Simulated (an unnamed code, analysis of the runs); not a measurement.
# From contact to tunnelling in a linear Tl chain, part 2 of 4

How fast does the current decay across a gap in a linear Tl chain?

unnamed code; DFT LDA, plane waves, PAW; relaxation of a chain's period (the session's first sound run).

So far. Step 2 (Relaxation of atoms and period): The cell's length comes to 2.911 Å with no moment.

## (3) The perfect wire

This step: DFT LDA, plane waves, PAW; channels and complex bands of a perfect chain (unnamed code).

At the relaxed period the Bloch states of the perfect chain are found at each energy: those that move forward count the open channels, and those that decay describe how a disturbance dies away inside the wire itself. An energy step of 0.035 eV is under the 0.039 eV that the program asks for its thermal average at 300 K.

input.yaml reads:

```yaml
crystal:
  lattice:
    - [7.5, 0.0, 0.0]
    - [0.0, 7.5, 0.0]
    - [0.0, 0.0, 2.9110224209]
  atoms:
    - { symbol: Tl, position: [0.5, 0.5, 0.0] }
kpoints:
  mp_grid: { grid: [1, 1, 28] }
scf:
  occupations: { method: fermi_dirac, width: 0.05 }
hamiltonian:
  xc: lda
output:
  transmission:
    e_range: [-2, 2]
    de: 0.035
    kmesh: [1, 1]
    reduced_basis: true
    leads: [[0, 0]]
```

On the command line:

```console
> dft run input.yaml --threads 4 --pin off --max-ram 8192MiB --backend cpu --events-out ev --progress --plain --runs-dir out
```

Numbers of over 12 decimals in the logs are rounded to 6 here.

Output:

```text
[...]
Crystal: 1 atoms, lattice volume = 163.745 Å³
Basis set: ecut = 420 eV, 3225 PW (Γ)
Bands: 11, of which v1, the nominal top of the filled ones, is band 7 counted from 1 (6 counted from 0)
Symmetry: 16 space group operations
[...]
k-points: 15 of 28
[...]
SCF iter   1: F=—  HF=-11145.166277 eV  |F-HF|=—  |Δ(HF+E_count)|=         —  Δρ=2.41e-3  dr2=1.32e-2  ethr=1.77e-3  ⟨swp⟩=5.6  Hψ=1037  notcnv=0
[...]
SCF iter   7: F=-11145.164373 eV  HF=-11145.164373 eV  |F-HF|=1.53e-9  |Δ(HF+E_count)|=   6.19e-8  Δρ=7.03e-7  dr2=8.16e-10  ethr=2.51e-10  ⟨swp⟩=1.0  Hψ=420  notcnv=0
SCF 1 converged in 7 iterations: F = -11145.164373 eV  dr2 = 8.16e-10
[...]
transmission: 4 of 24 steps passed
transmission: 8 of 24 steps passed
[...]
transmission: 24 of 24 steps passed
SCF converged after 7 iterations
Free energy (F): -11145.164373 eV
[...]
Internal energy: -11145.144570 eV  (E = F + TS)
E sigma→0 (E₀):  -11145.154472 eV
Entropy (-TS):   -0.019803 eV (-19.803 meV/atom)
Fermi energy:    -1.036315 eV
[...]
--- Band table (eV; the first three rows and the last of 15) ---
  k-point 0: bands = [... 3 lower, -12.4612, -12.4612, -8.7272, -1.2014, -1.2014, 1.3674, 2.8165, 4.4994]
  k-point 1: bands = [... 3 lower, -12.4710, -12.4710, -8.7076, -1.1719, -1.1719, 1.3892, 2.8384, 4.5203]
  k-point 2: bands = [... 3 lower, -12.4996, -12.4996, -8.6482, -1.0841, -1.0841, 1.4548, 2.9040, 4.5831]
  k-point 14: bands = [... 3 lower, -12.7849, -12.1768, -4.4317, -2.2335, 2.5479, 2.5479, 5.6949, 5.7069]
--- Transmission ---
  basis      : 497 plane waves across, 4 finite elements along
  points     : 1, standing for a mesh of 1 x 1
  filling    : by the input's occupations and mesh, since the crystals that have channels conduct as metals do. If one of these is a semiconductor, that mesh has misplaced its level
  energies   : 115 from -2.000000 to 1.990000 eV about the Fermi level, 0.035000 eV apart; the leads are filled to 0.000000 eV, and channels, transmission and decay are at -0.005000 eV
  crystal 0  : Tl1, at the sites [0, 0], period 2.9110 Å: whole cells are its period
    offset         : up to 0.0000 Å between an atom of the period and one for which it stands
    filled         : 7.2 meV under the level at which it is neutral
    channels       : 3.000000e0 a spin
    conductance    : 4.1277e14 S/m² at 300 K; may be off by some 0.0 % by where its bands' edges are placed, 0.0 % from the distance to neutral
```

Wall time 7.2 s (4 threads of Arm Neoverse V1, shared host); peak memory 0.45 GiB.

The column dr2 measures how far the density is from self-consistency, as an energy; F and HF (Harris–Foulkes) agree once it is small.

This step gave:

* energy at zero smearing: -11145.1545 eV
* channels at the energy nearest the Fermi level, one spin: 3
* conductance of the lead as this run defines it: 2.997 G₀
* band gap: 0 eV

Open channels of the lead, one spin against energy, zero at the Fermi level:

```tsv
energy (eV)	open channels of the lead, one spin
-1.405	0
-1.195	1
-0.985	1
-0.810	1
-0.600	1
-0.390	1
-0.215	1
-0.005	3
0.205	3
0.415	3
0.590	3
0.800	3
1.010	3
1.185	3
1.395	3
1.605	3
1.815	3
```

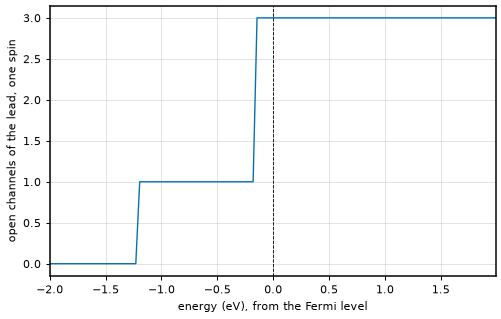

Open channels of the lead, one spin, plotted against energy.

The slowest values at each energy, most degenerate partners merged, listed up to 1.5 1/Å. The Im kz of the slowest decaying states by energy, zero at the Fermi level:

```tsv
energy (eV)	decay 1 (Å⁻¹)	decay 2 (Å⁻¹)	decay 3 (Å⁻¹)	decay 4 (Å⁻¹)
-2.000	0.0946	0.574	1.10	1.26
-1.510	0.0674	0.499	1.04	1.21
-0.985	0.396	0.964	1.15	1.23
-0.495	0.255	0.891	1.09	1.19
-0.005	0.812	1.03	1.14	1.26
0.485	0.724	0.958	1.10	1.20
1.010	0.617	0.880	1.05	1.14
1.500	0.496	0.800	0.997	1.07
```

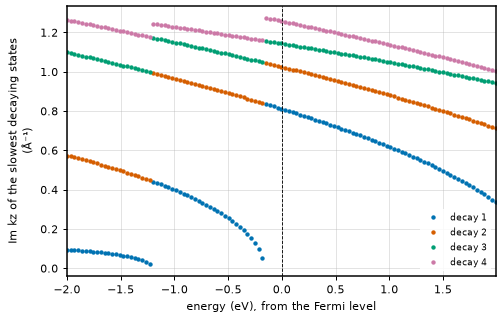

Im kz of the slowest decaying states against energy.

By hand: the program gives 4.1277 × 10^14 S/m² over the cell's cross-section of 56.25 Å² = 5.625 × 10^-19 m², so one cell conducts 2.322 × 10^-4 S. Divided by G0 = 2e²/h = 7.748 × 10^-5 S this is 3.00 G0, a resistance of 4.31 kΩ.

At the computed energy nearest the Fermi level there are 3 channels a spin, and the thermal average gives 3.00 G₀.

## (4) The open system, stretch of the bond -0.2 Å

This step: DFT LDA, plane waves, PAW; transmission of a junction in a chain (unnamed code).

System of this step: linear Tl chain. The cell holds 12 atoms: 12 Tl. Its edges and angles: a = 7.500 Å, b = 7.500 Å, c = 34.732 Å, α = 90.0°, β = 90.0°, γ = 90.0°. Vacuum lies along a and b. The structure's axis is c.

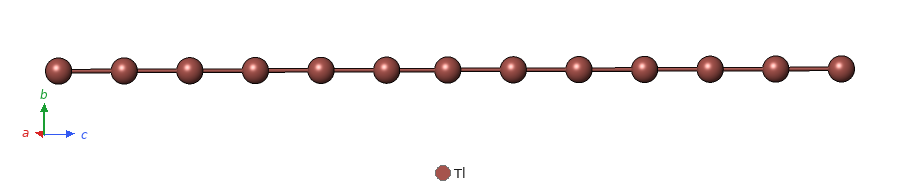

The cell of this step (thallium brown). Some periodic images of atoms are drawn too.

The cell is now read as a scatterer between two semi-infinite leads, named by two sites one period apart. The scattering states in its self-consistent potential are matched to the leads' states at each energy. One point across is taken, as for a wire in vacuum.

input.yaml reads:

```yaml
crystal:
  lattice:
    - [7.5, 0.0, 0.0]
    - [0.0, 7.5, 0.0]
    - [0.0, 0.0, 34.7322690513]
  atoms:
    - { symbol: Tl, position: [0.5, 0.5, 0.0] }
    - { symbol: Tl, position: [0.5, 0.5, 0.083813194] }
    - { symbol: Tl, position: [0.5, 0.5, 0.167626389] }
    - { symbol: Tl, position: [0.5, 0.5, 0.251439583] }
    - { symbol: Tl, position: [0.5, 0.5, 0.335252778] }
    - { symbol: Tl, position: [0.5, 0.5, 0.419065972] }
    - { symbol: Tl, position: [0.5, 0.5, 0.497120833] }
    - { symbol: Tl, position: [0.5, 0.5, 0.580934028] }
    - { symbol: Tl, position: [0.5, 0.5, 0.664747222] }
    - { symbol: Tl, position: [0.5, 0.5, 0.748560417] }
    - { symbol: Tl, position: [0.5, 0.5, 0.832373611] }
    - { symbol: Tl, position: [0.5, 0.5, 0.916186806] }
kpoints:
  mp_grid: { grid: [1, 1, 4] }
scf:
  occupations: { method: fermi_dirac, width: 0.05 }
hamiltonian:
  xc: lda
output:
  transmission:
    e_range: [-2, 2]
    de: 0.035
    kmesh: [1, 1]
    reduced_basis: true
    leads: [[11, 0]]
  dos: { projected: true, e_range: [-4, 3] }
  write_potential: true
  write_density: true
  volumetric_format: npy
```

Output:

```text
[...]
Crystal: 12 atoms, lattice volume = 1953.690 Å³
Basis set: ecut = 420 eV, 38285 PW (Γ)
Bands: 94, of which v1, the nominal top of the filled ones, is band 78 counted from 1 (77 counted from 0)
Symmetry: 16 space group operations
[...]
k-points: 3 of 4
[...]
SCF iter   1: F=—  HF=-133741.900765 eV  |F-HF|=—  |Δ(HF+E_count)|=         —  Δρ=2.27e-3  dr2=1.50e-1  ethr=1.77e-3  ⟨swp⟩=5.0  Hψ=906  notcnv=0  defer=1
[...]
SCF iter   9: F=-133741.913108 eV  HF=-133741.913108 eV  |F-HF|=4.21e-8  |Δ(HF+E_count)|=   4.58e-8  Δρ=8.75e-7  dr2=5.58e-8  ethr=6.41e-11  ⟨swp⟩=9.7  Hψ=667  notcnv=0
SCF 1 converged in 9 iterations: F = -133741.913108 eV  dr2 = 5.58e-8
[...]
transmission: 44 of 264 steps passed
transmission: 88 of 264 steps passed
[...]
transmission: 264 of 264 steps passed
SCF converged after 9 iterations
Free energy (F): -133741.913108 eV
[...]
Internal energy: -133741.689586 eV  (E = F + TS)
E sigma→0 (E₀):  -133741.801347 eV
Entropy (-TS):   -0.223522 eV (-18.627 meV/atom)
Fermi energy:    -1.060502 eV
[...]
--- Band table (eV) ---
  k-point 0: bands = [... 74 lower, -1.2524, -1.0948, -1.0948, -1.0846, -1.0846, -0.9611, -0.9253, -0.6386, ... 12 higher]
  k-point 1: bands = [... 74 lower, -1.2424, -1.2424, -1.1601, -1.1601, -1.0000, -1.0000, -0.7644, -0.7644, ... 12 higher]
  k-point 2: bands = [... 74 lower, -1.2174, -1.2174, -1.2051, -1.2051, -0.9023, -0.9023, -0.8799, -0.8799, ... 12 higher]
--- Transmission ---
  basis      : 497 plane waves across, 44 finite elements along
  points     : 1, standing for a mesh of 1 x 1
[...]
crystal 0  : Tl1, at the sites [11, 0], period 2.9110 Å, over 34.93 Å; its Hamiltonian steps by up to 0.3 meV
[...]
filled         : 13.8 meV over the level at which it is neutral
    channels       : 3.000000e0 a spin
[...]
junction   : crystal 0 to crystal 0, -1.46 to 30.37 Å
    transmission   : 2.976493e0 a spin
    error estimate : 2.106128e-3 a spin from the reduction of the transverse basis, at the most 3.024741e-3 at -0.180000 eV
    conductance    : 4.0938e14 S/m² at 300 K (4.0929e14 on every other energy)
    error estimate : 0.0 % from the energy spacing and 0.0 % from band edges of the leads and from resonances (wavevectors taken as independent; lower de), 0.1 % from the reduction of the transverse basis, 0.0 % from the steps of its leads' Hamiltonians or their offsets (lay more layers), 0.0 % from the distance to neutral
    resistance     : 2.2102e-5 Ω µm² beyond half of each lead's own
```

Elapsed: 34 s, on 4 threads; peak memory 2.7 GiB; 2 min of CPU time.

Numbers from this step:

* energy at zero smearing: -133741.8013 eV
* transmission at the energy nearest the Fermi level, one spin: 2.976
* step of the lead's Hamiltonian: 0.3 meV
* conductance of the lead as this run defines it: 2.998 G₀
* conductance of the junction: 2.972 G₀

Transmission, one spin against energy, zero at the Fermi level:

```tsv
energy (eV)	transmission, one spin
-2.000	0
-1.510	0
-0.985	0.999
-0.495	0.998
-0.005	2.98
0.485	2.92
1.010	2.93
1.500	2.94
```

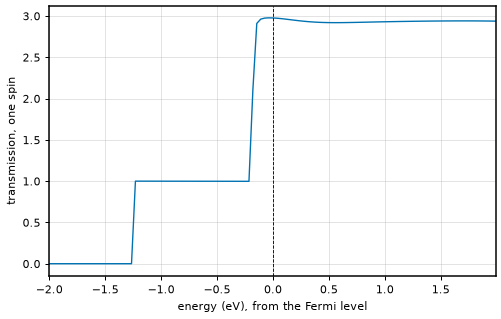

Transmission, one spin, plotted against energy.

Open channels of the lead, one spin against energy, zero at the Fermi level:

```tsv
energy (eV)	open channels of the lead, one spin
-1.405	0
-1.195	1
-0.985	1
-0.810	1
-0.600	1
-0.390	1
-0.215	1
-0.005	3
0.205	3
0.415	3
0.590	3
0.800	3
1.010	3
1.185	3
1.395	3
1.605	3
1.815	3
```

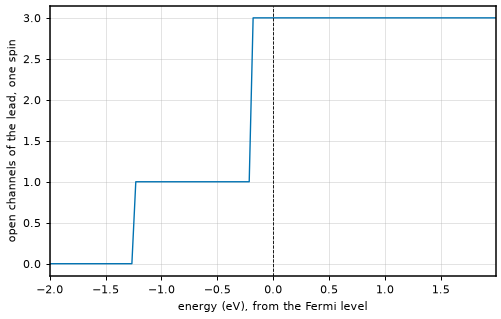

Open channels of the lead, one spin, plotted against energy.

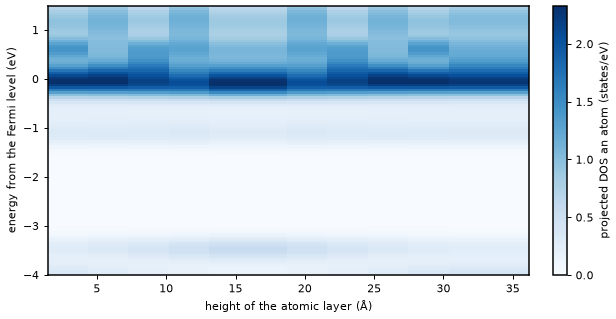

Projected DOS an atom over height of the atomic layer and energy from the Fermi level. Layers: Tl Tl Tl Tl Tl Tl Tl Tl Tl Tl Tl Tl (hydrogen named only where alone); broadened by a Gaussian of 0.15 eV, since few k-points sample the long cell.

By hand: the program gives 4.0938 × 10^14 S/m² over the cell's cross-section of 56.25 Å² = 5.625 × 10^-19 m², so one cell conducts 2.303 × 10^-4 S. Divided by G0 = 2e²/h = 7.748 × 10^-5 S this is 2.97 G0, a resistance of 4.34 kΩ.

The conductance is 2.97 G₀, with 3 channels a spin open in the lead. The lead's Hamiltonian steps by 0.3 meV, which the program lets pass, though it counts in the error estimate.

## (5) Transmission between the leads, stretch of the bond 0.3 Å

The bond is now opened by 0.3 Å, the other bonds kept.

The cell differs from the one that the last finished run ended in (c 34.732 → 35.232 Å).

input.yaml, the sections that differ from step 4:

```yaml
crystal:
  lattice:
    - [7.5, 0.0, 0.0]
    - [0.0, 7.5, 0.0]
    - [0.0, 0.0, 35.2322690513]
  atoms:
    - { symbol: Tl, position: [0.5, 0.5, 0.0] }
    - { symbol: Tl, position: [0.5, 0.5, 0.082623757] }
    - { symbol: Tl, position: [0.5, 0.5, 0.165247513] }
    - { symbol: Tl, position: [0.5, 0.5, 0.24787127] }
    - { symbol: Tl, position: [0.5, 0.5, 0.330495026] }
    - { symbol: Tl, position: [0.5, 0.5, 0.413118783] }
    - { symbol: Tl, position: [0.5, 0.5, 0.504257461] }
    - { symbol: Tl, position: [0.5, 0.5, 0.586881217] }
    - { symbol: Tl, position: [0.5, 0.5, 0.669504974] }
    - { symbol: Tl, position: [0.5, 0.5, 0.75212873] }
    - { symbol: Tl, position: [0.5, 0.5, 0.834752487] }
    - { symbol: Tl, position: [0.5, 0.5, 0.917376243] }
# kpoints, scf, hamiltonian, output: as in step 4
```

Output:

```text
[...]
Crystal: 12 atoms, lattice volume = 1981.815 Å³
Basis set: ecut = 420 eV, 38773 PW (Γ)
Bands: 94, of which v1, the nominal top of the filled ones, is band 78 counted from 1 (77 counted from 0)
Symmetry: 16 space group operations
[...]
k-points: 3 of 4
[...]
SCF iter   1: F=—  HF=-133741.866060 eV  |F-HF|=—  |Δ(HF+E_count)|=         —  Δρ=2.31e-3  dr2=2.54e-1  ethr=1.77e-3  ⟨swp⟩=5.0  Hψ=890  notcnv=0
[...]
SCF iter  10: F=-133741.870463 eV  HF=-133741.870463 eV  |F-HF|=3.06e-8  |Δ(HF+E_count)|=   2.49e-8  Δρ=8.73e-7  dr2=3.92e-8  ethr=6.41e-11  ⟨swp⟩=9.7  Hψ=681  notcnv=0
SCF 1 converged in 10 iterations: F = -133741.870463 eV  dr2 = 3.92e-8
[...]
transmission: 44 of 264 steps passed
transmission: 88 of 264 steps passed
[...]
transmission: 264 of 264 steps passed
SCF converged after 10 iterations
Free energy (F): -133741.870463 eV
[...]
Internal energy: -133741.614231 eV  (E = F + TS)
E sigma→0 (E₀):  -133741.742347 eV
Entropy (-TS):   -0.256233 eV (-21.353 meV/atom)
Fermi energy:    -1.047109 eV
[...]
--- Band table (eV) ---
  k-point 0: bands = [... 74 lower, -1.2197, -1.0709, -1.0709, -1.0591, -1.0569, -1.0569, -0.9957, -0.6414, ... 12 higher]
  k-point 1: bands = [... 74 lower, -1.2102, -1.2102, -1.1310, -1.1310, -0.9785, -0.9785, -0.7529, -0.7529, ... 12 higher]
  k-point 2: bands = [... 74 lower, -1.1883, -1.1883, -1.1720, -1.1720, -0.8907, -0.8907, -0.8572, -0.8572, ... 12 higher]
--- Transmission ---
  basis      : 497 plane waves across, 44 finite elements along
  points     : 1, standing for a mesh of 1 x 1
[...]
filled         : 14.6 meV over the level at which it is neutral
    channels       : 3.000000e0 a spin
[...]
junction   : crystal 0 to crystal 0, -1.46 to 30.87 Å
    transmission   : 2.947635e0 a spin
[...]
conductance    : 4.0451e14 S/m² at 300 K (4.0435e14 on every other energy)
[...]
resistance     : 5.1468e-5 Ω µm² beyond half of each lead's own
```

It took 39 s on 4 threads; peak memory 2.8 GiB.

This step gave:

- energy at zero smearing: -133741.7423 eV
- transmission at the energy nearest the Fermi level, one spin: 2.948
- step of the lead's Hamiltonian: 4.2 meV
- conductance of the junction: 2.937 G₀

Transmission, one spin against energy, zero at the Fermi level:

```tsv
energy (eV)	transmission, one spin
-2.0000	0
-1.7550	0
-1.5100	0
-1.2650	0
-0.9850	0.986
-0.7400	0.991
-0.4950	0.991
-0.2500	0.991
-0.0400	2.95
-0.0050	2.95
0.2400	2.86
0.4850	2.81
0.7650	2.82
1.0100	2.83
1.2550	2.84
1.5000	2.85
1.7450	2.85
```

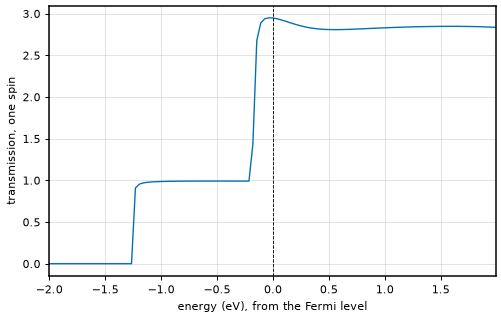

Transmission, one spin, plotted against energy.

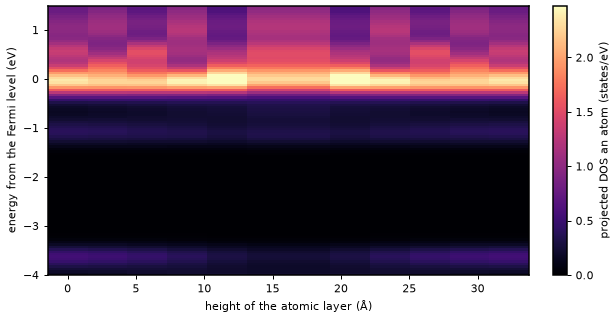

Projected DOS an atom over height of the atomic layer and energy from the Fermi level. Layers: Tl Tl Tl Tl Tl Tl Tl Tl Tl Tl Tl Tl (hydrogen named only where alone); broadened by a Gaussian of 0.15 eV, since few k-points sample the long cell.

The conductance is 2.94 G₀, with 3 channels a spin open in the lead. The conductance is 0.99 times that of the last run that gave one. The lead's Hamiltonian steps by 4.2 meV, which the program lets pass, though it counts in the error estimate.

## (6) Conductance and thermopower from T(E)

This step: Landauer integrals over the computed T(E), interpolated linearly between its energies (analysis of the runs above).

Conductance and thermopower are moments of T(E) over the thermal window; sliding the window along E stands for a gate that leaves T(E) rigid.

This step gave:

- conductance at 300 K, interpolated from T(E): 2.935 G₀
- thermopower at 300 K: -0.7321 μV/K
- Lorenz number over L0: 0.9735

T(E) held rigid; rough near sharp steps of T(E). Conductance at 300 K against shift of the leads' level:

```tsv
shift of the leads' level (eV)	conductance at 300 K (G₀)
-1.2	0.811
-1.0	0.985
-0.8	0.990
-0.6	0.991
-0.4	0.992
-0.2	1.46
0.0	2.94
0.2	2.87
0.4	2.82
0.6	2.81
0.8	2.82
1.0	2.83
1.2	2.84
1.4	2.84
1.6	2.85
```

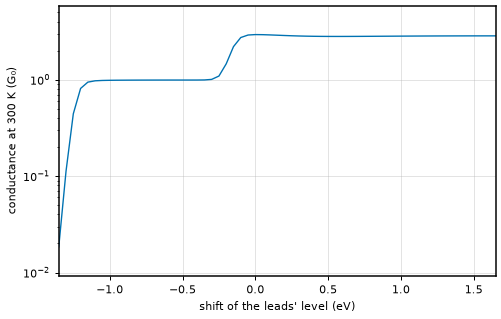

Conductance at 300 K, plotted against shift of the leads' level.

T(E) held rigid; rough near sharp steps of T(E). Table of thermopower at 300 K by shift of the leads' level:

```tsv
shift of the leads' level (eV)	thermopower at 300 K (μV/K)
-1.2	-43.3
-1.0	-0.420
-0.8	-0.0832
-0.6	-0.0198
-0.4	-0.245
-0.2	-56.2
0.0	-0.732
0.2	0.980
0.4	0.366
0.6	-0.0438
0.8	-0.153
1.0	-0.141
1.2	-0.101
1.4	-0.0546
1.6	0.00318
```

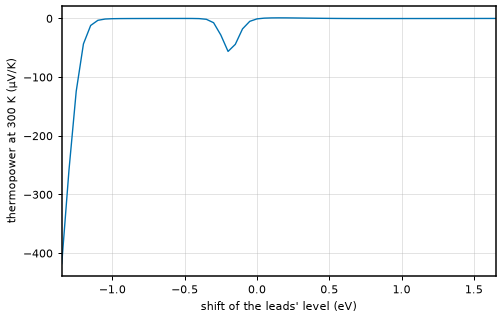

Thermopower at 300 K against shift of the leads' level.

The two levels move by half the bias each and T(E) is held rigid. The current from the zero-bias T(E) by bias:

```tsv
bias (V)	current from the zero-bias T(E) (μA)
0.000	0
0.100	22.7
0.200	45.0
0.300	66.0
0.400	84.2
0.500	100
0.600	115
0.700	130
0.800	145
0.900	159
1.000	174
1.100	189
1.200	204
1.300	218
1.400	233
1.500	248
1.600	263
1.700	277
1.800	292
1.900	307
2.000	322
```

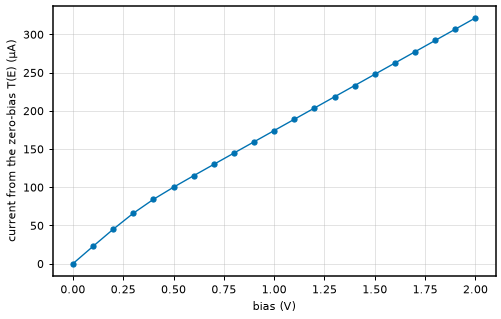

Current from the zero-bias T(E), plotted against bias.

By hand, Mott's formula: S = −(π²k²T/3e) d ln T/dE, and π²k²T/3e = 7.33 μV/K × eV at 300 K. The computed T is 2.94 at -0.075 eV and 2.93 at +0.065 eV, so d ln T/dE ≈ -0.0222 per eV and S ≈ 0.163 μV/K, against -0.732 from the integrals. The signs differ: ln T is not straight over the thermal window, so the sign is not firm.

The thermopower is -0.732 μV/K. The Lorenz ratio is 0.97, where the Wiedemann-Franz law gives 1. Moving the level by up to 0.1 eV either way gives -18 to 0.93 μV/K.

[end of part 2 of 4]

[Logs are printed without paths, hosts, clocks, repeated set-up lines and the standing remarks that a program may print on its own settings, such as how far it seeks lower states.]

[Hosts, paths, dates, database ids (printed as entryN), source tags and the programs' standing remarks are cut or masked in the printed files.]
